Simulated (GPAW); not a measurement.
# Deformation density of VS

VS (space group P6₃/mmc, No. 194), a = 3.180 Å and c = 6.125 Å. Plotted is the PBE density from GPAW (a 450 eV cutoff and 7 × 7 × 3 k-points) minus the superposed densities of free spherical atoms, in a plane that holds the shortest V–S distance. The geometry is the one relaxed with PBE. The run is spin-polarised and started ferromagnetic. Green marks more electrons than in the free atoms, pink fewer; grey discs hide the 0.65 Å about each nucleus in or near the plane.

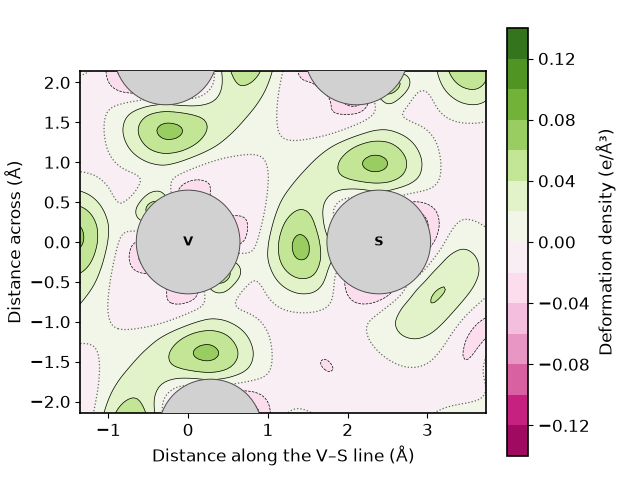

V and S are 2.39 Å apart. Along the line between them the deformation density peaks 0.96 Å from S, at 0.069 e/Å³; halfway it is 0.052 e/Å³. Counted over the region closer to an atom than to any other, the charges are S −0.04 e and V +0.04 e (positive where electrons were lost). Charges counted in this way are much smaller than oxidation numbers. The run says nothing on whether this crystal structure is the stable one.

Unless a measurement is named, the values are calculated.

The run (GPAW, SCF and density, PBE, spin-polarised, VS, 4 atoms, k-mesh 7×7×3, cutoff 450 eV) took 28 s on 4 MPI ranks of Intel Xeon at 2.70GHz, shared host.
